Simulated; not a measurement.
# 3-layer bismuthene (AB) in a perpendicular field

Aim: how the 3-layer bismuthene (AB) screens a field along its normal, and what the field does to its bands. A positive field points along +c.

Calculated with an electronic-structure code; plane-wave DFT, PBE-D4, built-in PAW (set soft_1); PAW set soft_1, in the first sound run; inputs show where later runs differ.

### 1. The structure

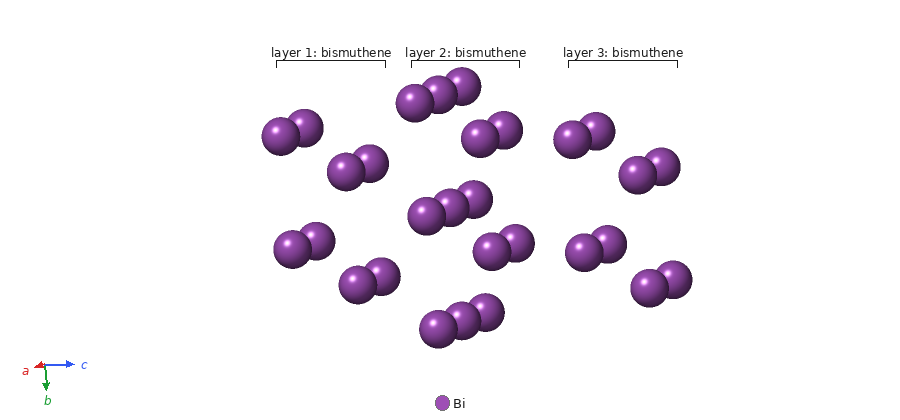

Start, viewed from the side, with the c axis across the page; bismuth purple. 2×2×1 cells are drawn. Some periodic images of atoms are drawn too.

The cell holds 6 atoms: 6 Bi. Its edges and angles: a = 4.340 Å, b = 4.340 Å, c = 53.420 Å, α = 90.0°, β = 90.0°, γ = 120.0°. Regions: layer 1: bismuthene, 2 atoms (2 Bi); layer 2: bismuthene, 2 atoms (2 Bi); layer 3: bismuthene, 2 atoms (2 Bi). Vacuum lies along c.

Coordinates:

```cif
data_structure
_symmetry_space_group_name_H-M 'P 1'
_symmetry_Int_Tables_number 1
_cell_length_a 4.3400
_cell_length_b 4.3400
_cell_length_c 53.4200
_cell_angle_alpha 90.000
_cell_angle_beta 90.000
_cell_angle_gamma 120.000
_cell_volume 871.39
loop_
_atom_site_label
_atom_site_type_symbol
_atom_site_fract_x
_atom_site_fract_y
_atom_site_fract_z
_atom_site_occupancy
Bi1 Bi 0.66667 0.33333 0.39498 1
Bi2 Bi 0.33333 0.66667 0.42756 1
Bi3 Bi 0.00000 0.00000 0.48371 1
Bi4 Bi 0.66667 0.33333 0.51629 1
Bi5 Bi 0.66667 0.33333 0.57244 1
Bi6 Bi 0.33333 0.66667 0.60502 1
```

### 2. Relaxing the slab

The starting cell is a guess, so the in-plane lattice and the atoms are relaxed first, with the slab cut off from its images along the normal.

The input, input.yaml:

```yaml
crystal:
  lattice:
    - [4.34, 0.0, 0.0]
    - [-2.17, 3.7585502524, 0.0]
    - [0.0, 0.0, 53.4199999972]
  atoms:
    - { symbol: Bi, position: [0.6666666667, 0.3333333333, 0.3949831524] }
    - { symbol: Bi, position: [0.3333333333, 0.6666666667, 0.4275552228] }
    - { symbol: Bi, position: [0.0, 0.0, 0.4837139648] }
    - { symbol: Bi, position: [0.6666666667, 0.3333333333, 0.5162860352] }
    - { symbol: Bi, position: [0.6666666667, 0.3333333333, 0.5724447772] }
    - { symbol: Bi, position: [0.3333333333, 0.6666666667, 0.6050168476] }
  periodic: [true, true, false]
kpoints:
  mp_grid: { grid: [12, 12, 1] }
hamiltonian:
  xc: pbe
  dispersion: d4
  pseudopotentials: { kind: paw, paw: { folder: soft_1 } }
scf:
  occupations: { method: fermi_dirac, width: 0.05 }
  convergence: { dr2_threshold: 1.0e-09 }
relax:
  f_tol: 0.004
  max_steps: 90
  cell: {}
output:
  write_potential: true
  write_density: true
  volumetric_format: npy
```

Run with:

```console
> dft run input.yaml --threads 4 --pin off --max-ram 6144MiB --backend cpu --events-out ev --progress --plain --runs-dir out
```

Numbers of over 12 decimals in the logs are rounded to 6 here.

Output:

```text
Warning: relax.cell: scf.convergence.dr2_threshold = 1e-9 eV is looser than the 1.33247936249e-10 eV advised for a relaxation that steers and ends on the stress (1e-10 eV for each atom of the cell: 6, times the square of relax.cell.stress_2d_tol = 0.05 N/m over 21.2 Å (the atoms' height at the walk's start and 5 Å past either face), 2.356e-2 GPa, over a crystal's default 0.05). What an SCF threshold leaves in a stress goes as its square root, and in the free energy as the threshold itself, and one threshold admits the most on a small cell: [figures from the program's tests cut] Set scf.convergence.dr2_threshold to 1.33247936249e-10 eV or tighter. [rest of the remark cut]
Engine: dft, aarch64-unknown-linux-gnu
Pseudopotentials: kind: paw
Pseudopotential: Bi, paw, valence charge 15, recommended cutoff 420 eV (normal), soft_1/Bi.paw
Functional definition: PBE
  parameter kappa = 0.804
  parameter beta = 0.066725
  exchange = pbe_x(kappa = kappa, mu = beta*pi^2/3)
  correlation = pbe_c(beta = beta)
Crystal: 6 atoms, lattice volume = 871.393 Å³
Basis set: ecut = 420 eV, 17165 PW (Γ), exchange–correlation on 60×60×720 points (8 copies of the dense FFT grid, shifted against one another)
Bands: 54, of which v1, the nominal top of the filled ones, is band 45 counted from 1 (44 counted from 0)
Symmetry: 6 space group operations
Space group: P3m1 (ITA 156), of the structure as read, at distance tolerance 9.6e-5 Å
k-points: 19 of 144 (time reversal used)
Non-local potential: Bi, projectors of the file, l = 0: 2, l = 1: 2, l = 2: 2, l = 3: 1
PAW form: soft (Blöchl's): semilocal exchange-correlation on the pseudo side does not see the compensation charge
PAW one-centre angular grid: Bi, 590 points (default); XC on 64 Gauss nodes
Initial density: superposition of atomic densities (neutral atoms: chi_scale 0, normalization atom)
Initial wavefunctions: pseudopotential atomic-orbital guess
Functional: x = pbe(κ = 0.804, μ = 0.219515), c = pbe(β = 0.066725)
iter 1 solved again at ethr=7.54e-4 eV; its pass at ethr=3.10e-3 eV (dr2=6.79e-1 eV) is discarded
SCF iter   1: F=—  HF=-74396.901156 eV  |F-HF|=—  |Δ(HF+E_count)|=         —  Δρ=6.83e-3  dr2=6.92e-1  ethr=7.54e-4  ⟨swp⟩=2.3  Hψ=7765  notcnv=0
preconditioner: auto → LDOS  [metal: Δε(μ)=0.038 eV  Ē_g=7.422 eV  σ=0.050 eV  W_gap=0.19  n_scr=120 (ndim 8)  ℏωp=6.7 eV  f_vac=0.708  D(μ)=1.54/eV (n_scr^D=8)  β→1.0]
SCF iter   2: F=—  HF=-74396.817036 eV  |F-HF|=—  |Δ(HF+E_count)|=   8.41e-2  Δρ=1.99e-3  dr2=1.47e-1  ethr=7.54e-4  ⟨swp⟩=4.8  Hψ=2393  notcnv=0
SCF iter   3: F=—  HF=-74396.820421 eV  |F-HF|=—  |Δ(HF+E_count)|=   3.39e-3  Δρ=1.61e-3  dr2=2.01e-1  ethr=1.64e-4  ⟨swp⟩=4.1  Hψ=2511  notcnv=0
SCF iter   4: F=—  HF=-74396.798994 eV  |F-HF|=—  |Δ(HF+E_count)|=   2.14e-2  Δρ=4.40e-4  dr2=4.56e-3  ethr=1.64e-4  ⟨swp⟩=2.8  Hψ=1452  notcnv=0  defer=2
SCF iter   5: F=—  HF=-74396.797720 eV  |F-HF|=—  |Δ(HF+E_count)|=   1.27e-3  Δρ=8.68e-5  dr2=2.75e-4  ethr=5.07e-6  ⟨swp⟩=3.1  Hψ=2230  notcnv=0  defer=2
SCF iter   6: F=—  HF=-74396.797733 eV  |F-HF|=—  |Δ(HF+E_count)|=   1.38e-5  Δρ=2.64e-5  dr2=1.72e-5  ethr=3.05e-7  ⟨swp⟩=3.1  Hψ=1931  notcnv=0  defer=2
SCF iter   7: F=—  HF=-74396.797761 eV  |F-HF|=—  |Δ(HF+E_count)|=   2.75e-5  Δρ=9.92e-6  dr2=2.93e-6  ethr=1.91e-8  ⟨swp⟩=3.1  Hψ=1838  notcnv=0  defer=2
SCF iter   8: F=—  HF=-74396.797941 eV  |F-HF|=—  |Δ(HF+E_count)|=   1.80e-4  Δρ=3.65e-6  dr2=2.30e-7  ethr=3.25e-9  ⟨swp⟩=2.8  Hψ=1957  notcnv=0  defer=2
SCF iter   9: F=—  HF=-74396.797941 eV  |F-HF|=—  |Δ(HF+E_count)|=   2.53e-7  Δρ=9.49e-7  dr2=1.37e-8  ethr=2.55e-10  ⟨swp⟩=3.3  Hψ=2137  notcnv=0  defer=2
SCF iter  10: F=—  HF=-74396.797941 eV  |F-HF|=—  |Δ(HF+E_count)|=   3.82e-8  Δρ=2.81e-7  dr2=1.33e-9  ethr=1.52e-11  ⟨swp⟩=3.2  Hψ=2092  notcnv=0  defer=2
SCF iter  11: F=-74396.797941 eV  HF=-74396.797941 eV  |F-HF|=9.31e-10  |Δ(HF+E_count)|=   3.33e-9  Δρ=7.20e-8  dr2=4.58e-11  ethr=1.11e-12  ⟨swp⟩=10.4  Hψ=7157  notcnv=0
SCF 1 converged in 11 iterations: F = -74396.797941 eV  dr2 = 4.58e-11
  greatest PAW one-centre occupation: 0.987 electrons in one spin orbital (limit 2), on the Bi atom at site 2 (counted from 0), in its partial waves of l = 2
relax step   1: F+E_penalty+E_count = -74396.79794099 eV  Δ(F+E_penalty+E_count) = +0.000e0 eV  max|allowed force component| = 1.268e0 eV/Å  Δτ_max = 0.0000 Å  P = -0.299 N/m  Ω = 871.393 Å³  fix = [c, alpha, beta]  reactions: c +0.000 N/m  (11 SCF iters, accepted)
Crystal: 6 atoms, lattice volume = 872.739 Å³
Basis set: ecut = 420 eV, 17189 PW (Γ), exchange–correlation on 60×60×720 points (8 copies of the dense FFT grid, shifted against one another)
Initial density: handed on by an earlier stage of this run
Initial wavefunctions: those handed on with the density
iter 1 solved again at ethr=7.26e-5 eV; its pass at ethr=3.10e-3 eV (dr2=6.53e-2 eV) is discarded
SCF iter   1: F=—  HF=-74397.060542 eV  |F-HF|=—  |Δ(HF+E_count)|=         —  Δρ=2.37e-3  dr2=6.51e-2  ethr=7.26e-5  ⟨swp⟩=2.6  Hψ=5870  notcnv=0
preconditioner: auto → LDOS  [metal: Δε(μ)=0.098 eV  Ē_g=7.714 eV  σ=0.050 eV  W_gap=0.42  n_scr=120 (ndim 8)  ℏωp=6.8 eV  f_vac=0.713  D(μ)=1.42/eV (n_scr^D=8)  β→1.0]
SCF iter   2: F=—  HF=-74397.065966 eV  |F-HF|=—  |Δ(HF+E_count)|=   5.42e-3  Δρ=9.58e-4  dr2=8.10e-2  ethr=7.23e-5  ⟨swp⟩=3.9  Hψ=2275  notcnv=0
SCF iter   3: F=—  HF=-74397.057892 eV  |F-HF|=—  |Δ(HF+E_count)|=   8.07e-3  Δρ=4.43e-4  dr2=1.27e-2  ethr=7.23e-5  ⟨swp⟩=3.0  Hψ=1505  notcnv=0
SCF iter   4: F=—  HF=-74397.056743 eV  |F-HF|=—  |Δ(HF+E_count)|=   1.15e-3  Δρ=1.34e-4  dr2=3.80e-4  ethr=1.41e-5  ⟨swp⟩=2.6  Hψ=1389  notcnv=0
SCF iter   5: F=—  HF=-74397.056626 eV  |F-HF|=—  |Δ(HF+E_count)|=   1.17e-4  Δρ=3.19e-5  dr2=5.29e-5  ethr=4.23e-7  ⟨swp⟩=3.0  Hψ=2059  notcnv=0
SCF iter   6: F=—  HF=-74397.056644 eV  |F-HF|=—  |Δ(HF+E_count)|=   1.74e-5  Δρ=1.72e-5  dr2=1.41e-5  ethr=5.88e-8  ⟨swp⟩=2.2  Hψ=1881  notcnv=0
SCF iter   7: F=—  HF=-74397.056647 eV  |F-HF|=—  |Δ(HF+E_count)|=   3.54e-6  Δρ=4.50e-6  dr2=5.03e-7  ethr=1.57e-8  ⟨swp⟩=3.1  Hψ=1973  notcnv=0
SCF iter   8: F=—  HF=-74397.056838 eV  |F-HF|=—  |Δ(HF+E_count)|=   1.91e-4  Δρ=1.30e-6  dr2=7.57e-8  ethr=5.59e-10  ⟨swp⟩=3.1  Hψ=2186  notcnv=0
SCF iter   9: F=—  HF=-74397.056838 eV  |F-HF|=—  |Δ(HF+E_count)|=   4.06e-8  Δρ=4.80e-7  dr2=4.55e-9  ethr=8.41e-11  ⟨swp⟩=2.3  Hψ=1337  notcnv=0
SCF iter  10: F=-74397.056838 eV  HF=-74397.056838 eV  |F-HF|=4.63e-9  |Δ(HF+E_count)|=   1.58e-8  Δρ=2.00e-7  dr2=4.19e-10  ethr=1.11e-12  ⟨swp⟩=11.6  Hψ=7608  notcnv=0
SCF 2 converged in 10 iterations: F = -74397.056838 eV  dr2 = 4.19e-10
[...]
SCF 3 converged in 10 iterations: F = -74397.123945 eV  dr2 = 1.22e-10
relax step   3: F+E_penalty+E_count = -74397.12394525 eV  Δ(F+E_penalty+E_count) = -6.711e-2 eV  max|allowed force component| = 1.448e-1 eV/Å  Δτ_max = 0.1340 Å  P = +0.187 N/m  Ω = 871.598 Å³  energy of the carried Pulay correction = -3.839e-6 eV  fix = [c, alpha, beta]  reactions: c +0.000 N/m  (10 SCF iters, accepted)
[...]
relax step   4: F+E_penalty+E_count = -74397.13294422 eV  Δ(F+E_penalty+E_count) = -8.999e-3 eV  max|allowed force component| = 8.438e-2 eV/Å  Δτ_max = 0.1540 Å  P = -0.066 N/m  Ω = 886.512 Å³  energy of the carried Pulay correction = -2.806e-4 eV  fix = [c, alpha, beta]  reactions: c -0.000 N/m  (10 SCF iters, accepted)
[...]
relax step   5: F+E_penalty+E_count = -74397.13713660 eV  Δ(F+E_penalty+E_count) = -4.192e-3 eV  max|allowed force component| = 3.916e-2 eV/Å  Δτ_max = 0.0717 Å  P = -0.030 N/m  Ω = 880.617 Å³  energy of the carried Pulay correction = -1.717e-4 eV  fix = [c, alpha, beta]  reactions: c -0.000 N/m  (9 SCF iters, accepted)
[...]
relax step   6: F+E_penalty+E_count = -74397.13765515 eV  Δ(F+E_penalty+E_count) = -5.185e-4 eV  max|allowed force component| = 5.497e-3 eV/Å  Δτ_max = 0.0147 Å  P = +0.010 N/m  Ω = 880.551 Å³  energy of the carried Pulay correction = -1.705e-4 eV  fix = [c, alpha, beta]  reactions: c +0.000 N/m  (9 SCF iters, accepted)
[...]
relax step   7: F+E_penalty+E_count = -74397.13767722 eV  Δ(F+E_penalty+E_count) = -2.207e-5 eV  max|allowed force component| = 1.108e-2 eV/Å  Δτ_max = 0.0087 Å  P = -0.018 N/m  Ω = 880.633 Å³  energy of the carried Pulay correction = -1.720e-4 eV  fix = [c, alpha, beta]  reactions: c -0.000 N/m  (8 SCF iters, accepted)
[...]
relax step   8: F+E_penalty+E_count = -74397.13769021 eV  Δ(F+E_penalty+E_count) = -1.299e-5 eV  max|allowed force component| = 1.347e-4 eV/Å  Δτ_max = 0.0015 Å  P = -0.001 N/m  Ω = 880.541 Å³  energy of the carried Pulay correction = -1.703e-4 eV  fix = [c, alpha, beta]  reactions: c -0.000 N/m  (6 SCF iters, accepted)
Initial wavefunctions: pseudopotential atomic-orbital guess (no wavefunctions were taken with the density)
iter 1 solved again at ethr=4.37e-7 eV; its pass at ethr=3.10e-3 eV (dr2=3.94e-4 eV) is discarded
SCF iter   1: F=—  HF=-74397.135783 eV  |F-HF|=—  |Δ(HF+E_count)|=         —  Δρ=3.92e-5  dr2=3.62e-7  ethr=4.37e-7  ⟨swp⟩=5.2  Hψ=10338  notcnv=0
eigensolver tolerance schedule: the retry pair's looser diagonalisation over-reported the residual by 1085.35 of it (diagonalisation noise at 0.18 of the residual, at the tolerance the schedule requests for it); recorded, not acted on — ethr = c·dr2/N_el stays at c = 1.0e-1
SCF iter   2: F=—  HF=-74397.137865 eV  |F-HF|=—  |Δ(HF+E_count)|=   2.08e-3  Δρ=1.10e-6  dr2=1.57e-7  ethr=4.02e-10  ⟨swp⟩=4.7  Hψ=3138  notcnv=0
SCF iter   3: F=—  HF=-74397.137862 eV  |F-HF|=—  |Δ(HF+E_count)|=   3.07e-6  Δρ=1.24e-6  dr2=1.27e-7  ethr=1.74e-10  ⟨swp⟩=2.6  Hψ=1227  notcnv=0
SCF iter   4: F=—  HF=-74397.137863 eV  |F-HF|=—  |Δ(HF+E_count)|=   1.64e-6  Δρ=3.68e-7  dr2=4.59e-9  ethr=1.41e-10  ⟨swp⟩=2.0  Hψ=1186  notcnv=0
SCF iter   5: F=—  HF=-74397.137864 eV  |F-HF|=—  |Δ(HF+E_count)|=   9.29e-7  Δρ=1.84e-7  dr2=1.19e-9  ethr=5.10e-12  ⟨swp⟩=3.3  Hψ=1707  notcnv=0
SCF iter   6: F=-74397.137865 eV  HF=-74397.137864 eV  |F-HF|=2.38e-7  |Δ(HF+E_count)|=   2.48e-7  Δρ=1.05e-7  dr2=2.75e-10  ethr=1.11e-12  ⟨swp⟩=14.8  Hψ=7440  notcnv=0
SCF 9 converged in 6 iterations: F = -74397.137865 eV  dr2 = 2.75e-10
relax step   9: F+E_penalty+E_count = -74397.13786473 eV  Δ(F+E_penalty+E_count) = -1.745e-4 eV  max|allowed force component| = 1.383e-4 eV/Å  Δτ_max = 0.0000 Å  P = -0.000 N/m  Ω = 880.541 Å³  fix = [c, alpha, beta]  reactions: c -0.000 N/m  stress off target by 2.98e-4 N/m on what of the cell is left free  SCF on the basis re-selected at this cell (its energy is not comparable with the rows above)  (6 SCF iters)
basis re-selected at this cell: Δ(F+E_penalty+E_count) = -1.745e-4 eV, ΔP = +0.000 N/m vs the last step (what re-selecting the basis moved, of the pressure what is left beyond the Pulay correction that the steps carried, after the strain that the cell walked since its last selection, with what the two solves' SCF thresholds leave and, on support functions, any second-order correction that the steps lacked; it is no m [...]
WARN: The input density's exchange-correlation potential varies sharply where the density is thin. Do not read a vacuum level from v_tot or v_xc, or from such a field of the output density. On a cell that repeats whose density bears no net charge and no dipole along the vacuum's axis use v_es (v_loc + v_h of the components); under efield.dipole_correction with no amplitude use v_es + v_field, which holds any external [...]
SCF converged after 6 iterations
Free energy (F): -74397.137865 eV
Harris-Foulkes:  -74397.137864 eV  (|F-HF|=2.38e-7)
Internal energy: -74397.127589 eV  (E = F + TS)
E sigma→0 (E₀):  -74397.132727 eV
Entropy (-TS):   -0.010276 eV (-1.713 meV/atom)
Fermi energy:    -3.760390 eV
--- Per-component energies (eV) ---
  E_band       = -1882.347156
  E_kinetic    = 1524.520386
  E_local      = -398873.061207  (includes V_loc(G=0)·N_el)
  E_nonlocal   = 2447.584330
  E_hartree    = 197785.063998
  E_xc         = -906.391000
  E_vxc        = -782.253948  (∫ρ·V_xc dr)
  E_paw        = -63980.912097  (= ΣΔE_a)
  E_vpaw       = -1769.268984  (= ΣTr[D̂ρ^β])
  E_aug_tail   = 0.001252  (compensation charges beyond the density's cutoff)
  E_ewald      = 187608.332382
  E_disp       = -2.265632  (pairwise vdW)
  E_smearing   = -0.010276  (= −TS)
  E_closure    = 0.000000  (closes the sum)
  Σ components = -74397.137865   (vs F -74397.137865, Δ=0.00e0)
--- Forces (eV/Å), atoms counted from 1 ---
  atom   1  Bi     0.00000000     0.00000000    -0.00001494
  atom   2  Bi    -0.00000000    -0.00000000     0.00000719
  atom   3  Bi     0.00000000     0.00000000     0.00002955
  atom   4  Bi    -0.00000000    -0.00000000     0.00011375
  atom   5  Bi    -0.00000000    -0.00000000     0.00000460
  atom   6  Bi    -0.00000000    -0.00000000    -0.00013795
  max |Σ_I F_I| component: 2.20e-6 eV/Å
--- 2D stress c σ (N/m, compression-positive) ---
       -0.000298      -0.000000       0.000000
        0.000000      -0.000298      -0.000000
        0.000000      -0.000000      -0.000000
  P = ½ c Tr σ = -0.0003 N/m
--- Band table (eV; the first three rows and the last of 19) ---
  k-point 0: bands = [... 41 lower, -4.3488, -4.2118, -4.2118, -4.1984, -4.0095, -2.7449, -2.3028, -2.3028, ... 5 higher]
  k-point 1: bands = [... 41 lower, -4.4818, -4.4507, -4.3107, -3.7563, -3.3208, -2.8663, -2.3323, -2.1895, ... 5 higher]
  k-point 2: bands = [... 41 lower, -4.8051, -4.6602, -4.5766, -4.1597, -3.1832, -2.8933, -2.2500, -1.9933, ... 5 higher]
  k-point 18: bands = [... 41 lower, -6.2841, -6.1237, -6.0336, -5.3936, -3.1203, -2.9001, -2.5394, -2.1872, ... 5 higher]
  the weakly bound empty levels are not read free of the cell's end (no_gap_told)
--- Relaxed structure (8 steps of the walk, 8 accepted, 1 SCFs on fresh bases) ---
  F+E_penalty+E_count = -74397.13786473 eV   max|allowed force component| = 1.383e-4 eV/Å   (the final SCF, on the basis selected at the relaxed cell)
  cell:  # Å, volume = 880.5410 Å³
    - [4.362722, 0, 0]
    - [-2.181361, 3.778228, 0]
    - [0, 0, 53.4199999972]
  atoms:
    - { symbol: Bi, position: [0.666667, 0.333333, 0.399111] }
    - { symbol: Bi, position: [0.333333, 0.666667, 0.431048] }
    - { symbol: Bi, position: [-2.4671622769088904e-17, -1.850371707681668e-17, 0.477331] }
    - { symbol: Bi, position: [0.666667, 0.333333, 0.509220] }
    - { symbol: Bi, position: [0.666667, 0.333333, 0.575646] }
    - { symbol: Bi, position: [0.333333, 0.666667, 0.607644] }
```

Run time: 2.9 min. Hardware: 4 threads of Arm Neoverse V2, shared host; peak memory 1.7 GiB; 12 min of CPU time.

The steps of the relaxation:

```tsv
step	energy less that of the first step (eV)	largest force component (eV/Å)	volume (Å³)
1	0.0000	1.2679	871.39
2	-0.2589	0.3960	872.74
3	-0.3260	0.1448	871.60
4	-0.3350	0.0844	886.51
5	-0.3392	0.0392	880.62
6	-0.3397	0.0055	880.55
7	-0.3397	0.0111	880.63
8	-0.3397	0.0001	880.54
9*	-0.3399	0.0001	880.54
```

Relaxation steps marked * repeat the geometry before them on a plane-wave basis chosen anew for their cell, so energy and pressure can jump there.

Forces are held to the 6 operations that the run works with; a distortion that breaks them can't arise in this run.

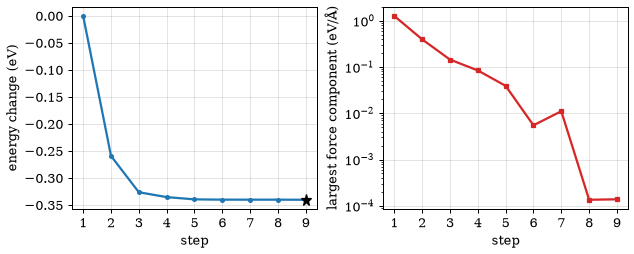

Energy and largest force along the relaxation. Stars mark steps on a basis chosen anew.

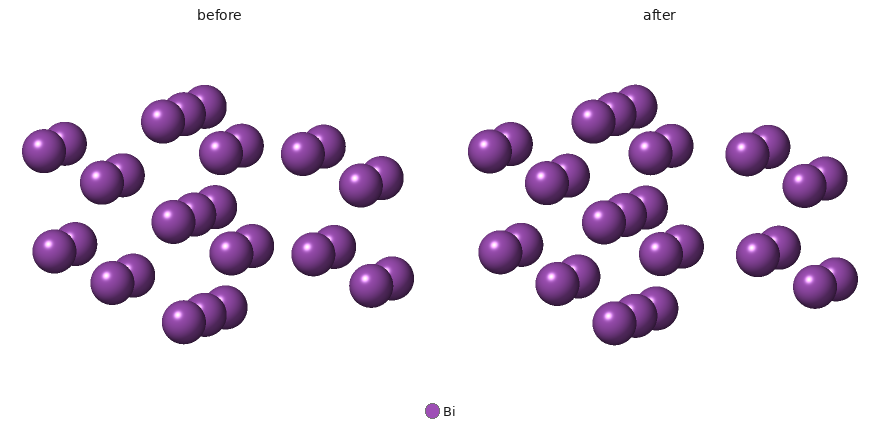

The structure before and after the relaxation, drawn at the same scale.

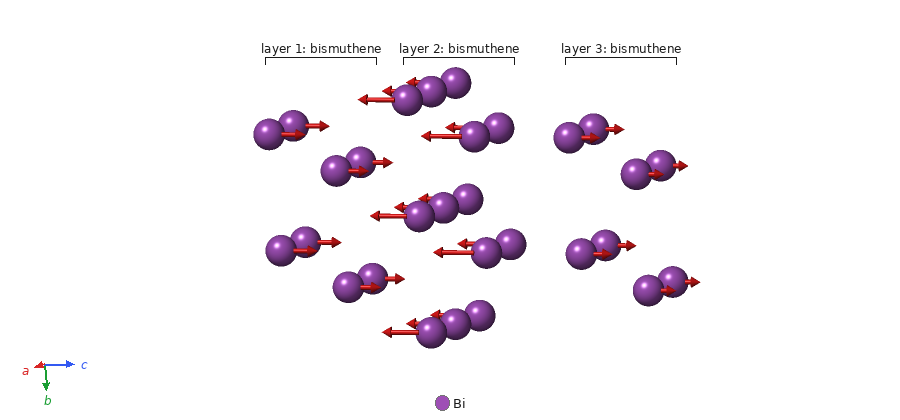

Displacements in the relaxation, exaggerated, measured against the changing cell; the longest in the cell stands for 0.38 Å. 2×2×1 cells are drawn. Some periodic images of atoms are drawn too.

```tsv
cell as run	before	after	change
a (Å)	4.340	4.363	+0.5 %
b (Å)	4.340	4.363	+0.5 %
```

The atoms that moved most (Å, along periodic axes as changes of fractional coordinates times the final cell, across vacuum about the mean position):

```tsv
atom	dx	dy	dz	length
Bi4	0.000	0.000	-0.377	0.377
Bi3	0.000	0.000	-0.341	0.341
Bi1	0.000	0.000	0.220	0.220
Bi2	0.000	0.000	0.187	0.187
Bi5	0.000	0.000	0.171	0.171
Bi6	0.000	0.000	0.140	0.140
```

The relaxed structure:

```xyz
6
Lattice="4.3627 0.0000 0.0000 -2.1814 3.7782 0.0000 0.0000 0.0000 53.4200" Properties=species:S:1:pos:R:3
Bi    2.1814    1.2594   21.3205
Bi    0.0000    2.5188   23.0266
Bi    0.0000    0.0000   25.4990
Bi    2.1814    1.2594   27.2026
Bi    2.1814    1.2594   30.7510
Bi    0.0000    2.5188   32.4604
```

This step gave:

```yaml
energy_at_zero_smearing: -74397.1327 eV
```

The lattice constant a goes from 4.340 to 4.363 Å.

(Part 1 of 3 ends here.)

[Logs are printed without paths, hosts, clocks, repeated set-up lines and the standing remarks that a program may print on its own settings, such as how far it seeks lower states.]

[Hosts, paths, dates, database ids (printed as entryN), source tags and the programs' standing remarks are cut or masked in the printed files.]

[Maps of the electrostatic potential energy from the program leave out the sawtooth potential of an applied field or a dipole correction, so their vacuum need not be flat; planar profiles and work functions include it.]
